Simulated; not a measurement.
## Electronic structure of BH3O2S···H2 in real space

Input

```
crystal:
  periodic: [false, false, false]
  atoms:
    - {symbol: B, position_ang: [-0.674721, 0.140313, -0.449584]}
    - {symbol: S, position_ang: [0.366983, 1.604348, -0.115161]}
    - {symbol: O, position_ang: [-1.844515, 0.292752, -1.121925]}
    - {symbol: O, position_ang: [-0.293909, -1.100734, -0.035132]}
    - {symbol: H, position_ang: [2.235615, -0.517873, 1.665955]}
    - {symbol: H, position_ang: [2.443439, -1.224953, 1.538593]}
    - {symbol: H, position_ang: [-0.467815, 2.480568, -0.692849]}
    - {symbol: H, position_ang: [-2.302098, -0.546065, -1.233645]}
    - {symbol: H, position_ang: [0.537121, -1.128354, 0.443946]}
basis:
  gaussian: {orbitals: def2-TZVPP}
hamiltonian: {xc: pbe0, dispersion: d4}
output: {orbitals: {seedname: orbitals}}
```

Command:

```sh
dft run in.yaml --threads 4 --pin off --events-out ev --progress --plain --max-ram 9574MiB
```

The reactant side of a reaction path; geometry: PBE0-D4/def2-TZVP.

Theory: RKS PBE0-D4/def2-TZVPP.

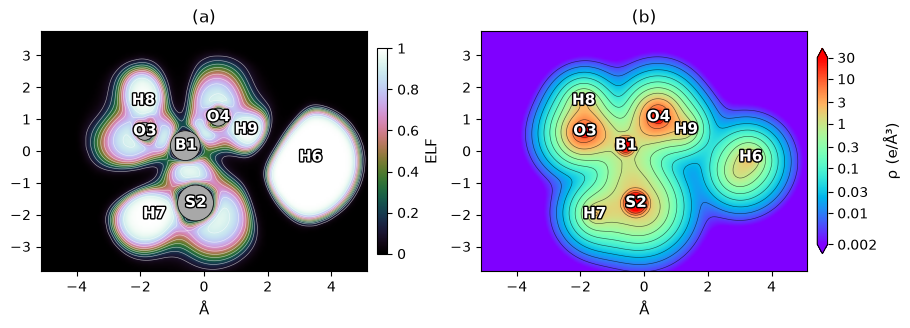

Figure 1. (a) electron localisation function; (b) electron density on the plane of atoms B1, O3 and H8. Grey discs cover the atomic cores in the ELF map.

> What does the map show?

- The plane passes through B, S, O and H nuclei.
- H6···H9 (2.20 Å): the density falls to about 0.05 e/Å³ on the way; the ELF dips to about 0 between them: a non-bonded, intermolecular contact.
- B–O (1.36 Å): ρ at the midpoint is about 2.2 e/Å³; the ELF peaks at about 0.90 between the atoms, as expected for a short, strongly polar bond.
- B–S (1.83 Å): the density is about 1.2 e/Å³ at the midpoint; the ELF peaks at about 0.95 between the atoms (localised, covalent bonding).
- O–H (0.96 Å): the density is about 3.8 e/Å³ at the midpoint; the ELF climbs to about 1 towards the hydrogen, as it does in any bond to H (an ordinary covalent bond to hydrogen).
- S–H (1.34 Å): ρ is about 1.5 e/Å³ halfway; the ELF climbs to about 1 towards the hydrogen.
- The ELF also peaks beside S2, O3 and O4, away from the bonds: lone-pair regions.

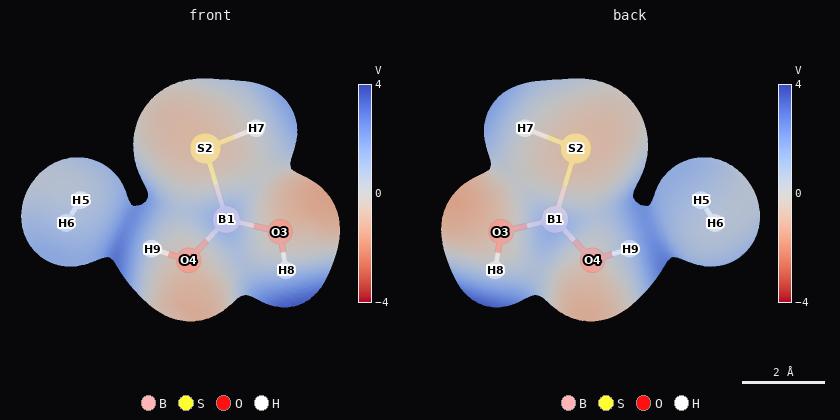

Figure 2. The molecular electrostatic potential painted on the density surface at 0.004 e/bohr³, seen from the front and from behind; red is negative and blue positive.

> Where is the surface potential most negative and most positive?

The most negative region (about −1.3 V) lies over O3, the most positive (about +3.4 V) over H8. O3 is a likely acceptor of a hydrogen bond.

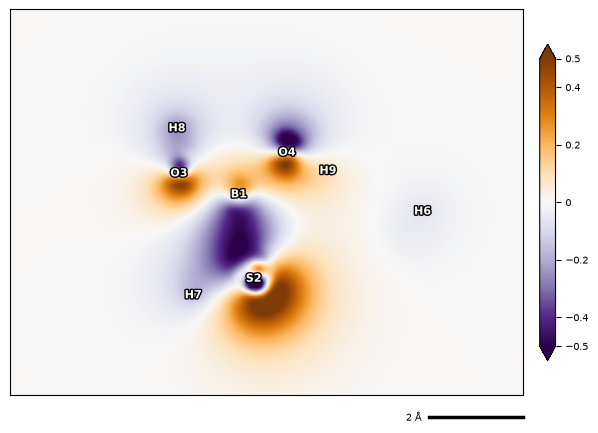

Figure 3. The HOMO−1 on the plane of atoms S2, B1 and O4 (values in Å⁻³ᐟ²; the overall sign is arbitrary).

> Describe this orbital and give its energy.

Its weight (Hirshfeld) is mainly on S2 (about 65 %), B1 (about 15 %), O4 (about 10 %) and O3 (about 5 %). Its energy is −9.41 eV.

The PBE0-D4/def2-TZVPP run behind this (9 atoms in its input) took 3.1 s of wall time on 4 threads of AMD EPYC. The host was shared, so the time is rough. The program was a development build.
